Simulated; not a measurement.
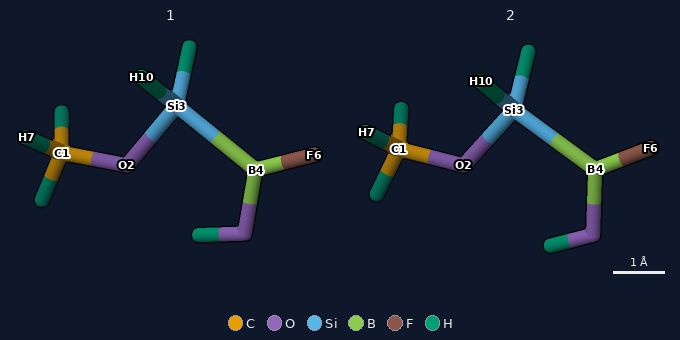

Two geometries of CH₆BFO₂Si, drawn at one scale. One is the start of a relaxation, the other its converged end. Style: stick. Shown at a tilt.

Level of theory: RKS PBE0-D4/def2-TZVP. Settings: force threshold 0.005 eV/Å; at most 150 steps.

Which geometry has the lower energy?

Structure 2 is the relaxed one. The start comes from PBE-D4/def2-SVP. The largest move after the best rigid fit is that of an H atom, 0.31 Å. Largest moves by element: H 0.31 Å, O 0.18 Å, F 0.15 Å, Si 0.11 Å, C 0.09 Å, B 0.01 Å. Near-neighbour distances that change, for instance: O–Si 1.710 → 1.659 Å, H–O 0.987 → 0.964 Å, C–H 1.114 → 1.096 Å, H–Si 1.511 → 1.493 Å. Bond angles that change, for instance: O–Si–B 95.1° → 100.2°, Si–B–O 113.8° → 118.7°, B–O–H 107.7° → 111.3°. After 11 accepted moves (13 points after the start) the energy has fallen by 2.08 kcal/mol. Largest force component: 0.77 eV/Å at the start, 0.0016 eV/Å at the end. The line search rejected the trial steps at points 6, 9 of the run, counted from 0. The run took 62 s on 4 threads of Arm Neoverse V1 (shared host).
